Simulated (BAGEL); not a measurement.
**C2H5FNSi (SMILES C=C[Si](N)F) at UHF/3-21G (density fitting with cc-pvqz-jkfit)**

Aim: the vertical ionisation energy of C2H5FNSi at UHF/3-21G (density fitting with cc-pvqz-jkfit), from 2 runs. 

Program for the calculation: BAGEL 1.2.2.

3 further runs of the same task are left out: 2 that didn't finish, 1 set aside as unsound or not needed.

**1. The molecule**

The species is C2H5FNSi (10 atoms), meant as a doublet with charge 0. SMILES: `C=C[Si](N)F`. The shape is that of a PBE0-D4/def2-TZVP optimisation. This is one conformer, not always the lowest.

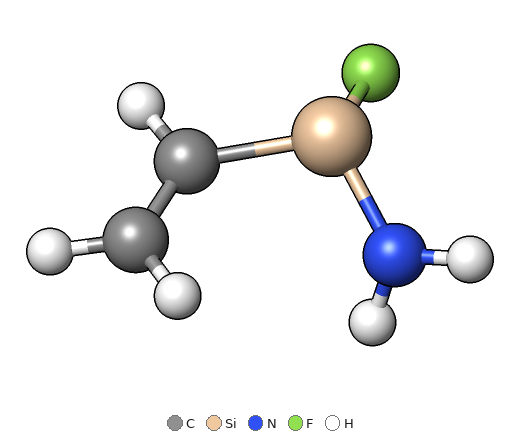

The structure, seen from a chosen angle (carbon grey, silicon light orange, nitrogen blue, fluorine green, hydrogen white).

**2. The energy at UHF/3-21G (density fitting with cc-pvqz-jkfit)**

input.json

```json
{ "bagel" : [

{
  "title" : "molecule",
  "basis" : "3-21g",
  "df_basis" : "cc-pvqz-jkfit",
  "angstrom" : true,
  "geometry" : [
    { "atom" : "C", "xyz" : [      -0.738300,       1.181200,      -0.941900 ] },
    { "atom" : "C", "xyz" : [      -0.674200,      -0.150400,      -0.917000 ] },
    { "atom" : "Si", "xyz" : [       0.666000,      -1.076600,      -0.046200 ] },
    { "atom" : "N", "xyz" : [       1.160300,      -0.187000,       1.316700 ] },
    { "atom" : "F", "xyz" : [       0.086700,      -2.544300,       0.286300 ] },
    { "atom" : "H", "xyz" : [      -1.512500,       1.711600,      -1.489100 ] },
    { "atom" : "H", "xyz" : [      -0.013900,       1.795400,      -0.414600 ] },
    { "atom" : "H", "xyz" : [      -1.408300,      -0.721500,      -1.482200 ] },
    { "atom" : "H", "xyz" : [       2.016600,      -0.382500,       1.806100 ] },
    { "atom" : "H", "xyz" : [       0.500900,       0.322900,       1.884900 ] }
  ]
},

{ "title" : "uhf", "nopen" : 1 },

{ "title" : "print", "file" : "orbitals.molden", "orbitals" : true }

]}
```

Command:

```
$ BAGEL_NUM_THREADS=1 BAGEL input.json > input.out
```

The program printed:

```text
* using 1 threads per process

  ===============================================================
  ===============================================================

  *** Geometry ***

  { "atom" : "C", "xyz" : [     -1.395185,      2.232144,     -1.779933 ] },
  { "atom" : "C", "xyz" : [     -1.274053,     -0.284215,     -1.732879 ] },
  { "atom" : "Si", "xyz" : [      1.258558,     -2.034479,     -0.087305 ] },
  { "atom" : "N", "xyz" : [      2.192649,     -0.353379,      2.488202 ] },
  { "atom" : "F", "xyz" : [      0.163839,     -4.808030,      0.541029 ] },
  { "atom" : "H", "xyz" : [     -2.858211,      3.234455,     -2.813991 ] },
  { "atom" : "H", "xyz" : [     -0.026267,      3.392814,     -0.783480 ] },
  { "atom" : "H", "xyz" : [     -2.661301,     -1.363437,     -2.800952 ] },
  { "atom" : "H", "xyz" : [      3.810822,     -0.722820,      3.413034 ] },
  { "atom" : "H", "xyz" : [      0.946564,      0.610193,      3.561945 ] },

  Number of auxiliary basis functions:      827

  Since a DF basis is specified, we compute 2- and 3-index integrals:
    o Being stored without compression. Storage requirement is 0.023 GB

  Number of basis functions:       59
  Number of electrons      :       47

    * METHOD: MOLECULE                             0.76

  *** Open-shell HF ***

  === Nuclear Repulsion ===
   219.1514215216

      * DIIS with orbital gradients will be used.

  === UHF iteration (3-21g) ===
      0       -518.51947293          0.04910501           0.25
      1       -518.66727508          0.02424147           0.24
      2       -518.69789069          0.01305652           0.24
      3       -518.70854592          0.00109766           0.25
      4       -518.70923356          0.00045083           0.25
      5       -518.70944256          0.00017434           0.25
      6       -518.70963482          0.00009234           0.25
      7       -518.70973370          0.00007375           0.25
      8       -518.70985696          0.00007138           0.25
      9       -518.71012152          0.00006532           0.25
     10       -518.71078643          0.00005727           0.25
     11       -518.71082791          0.00003865           0.25
     12       -518.71090736          0.00001764           0.24
     13       -518.71090718          0.00000614           0.25
     14       -518.71090730          0.00000440           0.26
     15       -518.71090772          0.00000099           0.26
     16       -518.71090775          0.00000031           0.25
     17       -518.71090775          0.00000018           0.26
     18       -518.71090775          0.00000008           0.26
     19       -518.71090775          0.00000004           0.26
     20       -518.71090775          0.00000001           0.26
     21       -518.71090775          0.00000001           0.26
    * SCF iteration converged.

    * S^2 (UHF) is 0.8848

    * Permanent dipole moment:
           (   -0.244077,    -0.849985,    -0.213022) a.u.

    * METHOD: UHF                                  5.78

    * METHOD: PRINT                                0.01

  ===============================================================
```

Run time: 6.9 s. Hardware: 1 thread of Arm Neoverse V1, shared host; peak memory 0.13 GiB.

**3. The singlet cation at the same level**

hf.json

```json
{ "bagel" : [

{
  "title" : "molecule",
  "basis" : "3-21g",
  "df_basis" : "cc-pvqz-jkfit",
  "angstrom" : true,
  "geometry" : [
    { "atom" : "C", "xyz" : [   -0.738300,    1.181200,   -0.941900 ] },
    { "atom" : "C", "xyz" : [   -0.674200,   -0.150400,   -0.917000 ] },
    { "atom" : "Si", "xyz" : [    0.666000,   -1.076600,   -0.046200 ] },
    { "atom" : "N", "xyz" : [    1.160300,   -0.187000,    1.316700 ] },
    { "atom" : "F", "xyz" : [    0.086700,   -2.544300,    0.286300 ] },
    { "atom" : "H", "xyz" : [   -1.512500,    1.711600,   -1.489100 ] },
    { "atom" : "H", "xyz" : [   -0.013900,    1.795400,   -0.414600 ] },
    { "atom" : "H", "xyz" : [   -1.408300,   -0.721500,   -1.482200 ] },
    { "atom" : "H", "xyz" : [    2.016600,   -0.382500,    1.806100 ] },
    { "atom" : "H", "xyz" : [    0.500900,    0.322900,    1.884900 ] }
  ]
},
{ "title" : "hf", "charge" : 1 },
{ "title" : "print", "file" : "orbitals.molden", "orbitals" : true }

]}
```

Command:

```
$ BAGEL_NUM_THREADS=1 BAGEL hf.json > hf.out
```

The program printed:

```text
* using 1 threads per process

  ===============================================================
  ===============================================================

  *** Geometry ***

  { "atom" : "C", "xyz" : [     -1.395185,      2.232144,     -1.779933 ] },
  { "atom" : "C", "xyz" : [     -1.274053,     -0.284215,     -1.732879 ] },
  { "atom" : "Si", "xyz" : [      1.258558,     -2.034479,     -0.087305 ] },
  { "atom" : "N", "xyz" : [      2.192649,     -0.353379,      2.488202 ] },
  { "atom" : "F", "xyz" : [      0.163839,     -4.808030,      0.541029 ] },
  { "atom" : "H", "xyz" : [     -2.858211,      3.234455,     -2.813991 ] },
  { "atom" : "H", "xyz" : [     -0.026267,      3.392814,     -0.783480 ] },
  { "atom" : "H", "xyz" : [     -2.661301,     -1.363437,     -2.800952 ] },
  { "atom" : "H", "xyz" : [      3.810822,     -0.722820,      3.413034 ] },
  { "atom" : "H", "xyz" : [      0.946564,      0.610193,      3.561945 ] },

  Number of auxiliary basis functions:      827

  Since a DF basis is specified, we compute 2- and 3-index integrals:
    o Being stored without compression. Storage requirement is 0.023 GB

  Number of basis functions:       59
  Number of electrons      :       47

    * METHOD: MOLECULE                             0.75

  *** RHF ***

  === Nuclear Repulsion ===
   219.1514215216

      * DIIS with orbital gradients will be used.

  === RHF iteration (3-21g) ===
      0       -518.24584755          0.02428114           0.13
      1       -518.38407682          0.01366357           0.12
      2       -518.42912754          0.00174290           0.12
      3       -518.43064735          0.00063864           0.12
      4       -518.43084665          0.00021988           0.12
      5       -518.43090289          0.00008364           0.12
      6       -518.43091093          0.00003881           0.12
      7       -518.43091251          0.00001258           0.12
      8       -518.43091272          0.00000388           0.12
      9       -518.43091274          0.00000206           0.12
     10       -518.43091274          0.00000073           0.12
     11       -518.43091274          0.00000024           0.12
     12       -518.43091274          0.00000012           0.12
     13       -518.43091274          0.00000006           0.12
     14       -518.43091274          0.00000002           0.12
     15       -518.43091274          0.00000001           0.12
     16       -518.43091274          0.00000000           0.12
    * SCF iteration converged.

    * Permanent dipole moment:
           (   -0.995325,    -0.996763,     0.334270) a.u.

    * METHOD: HF                                   2.31

    * METHOD: PRINT                                0.01

  ===============================================================
```

Run time: 3.3 s. Hardware: 1 thread of Arm Neoverse V1, shared host; peak memory 0.13 GiB.

**4. What came out**

Level: UHF/3-21G (density fitting with cc-pvqz-jkfit).

| quantity | value |
| --- | --- |
| doublet C2H5FNSi: total energy | -518.71091 Eh |
| doublet C2H5FNSi: dipole moment | 2.31 D |
| doublet C2H5FNSi: ⟨S²⟩ | 0.885 |
| singlet cation: total energy | -518.43091 Eh |
| singlet cation: HOMO energy | -16.25 eV |
| singlet cation: LUMO energy | -6.66 eV |
| singlet cation: HOMO–LUMO gap | 9.59 eV |
| vertical ionisation energy (to the singlet cation) | 7.619 eV |

**Reading.** Removing an electron at fixed nuclei costs 7.62 eV (735 kJ/mol). Only the singlet of the ionised species was computed; a triplet could lie lower. ⟨S²⟩ (doublet C2H5FNSi) is 0.88 where a pure doublet has 0.75: the reference is spin-contaminated.
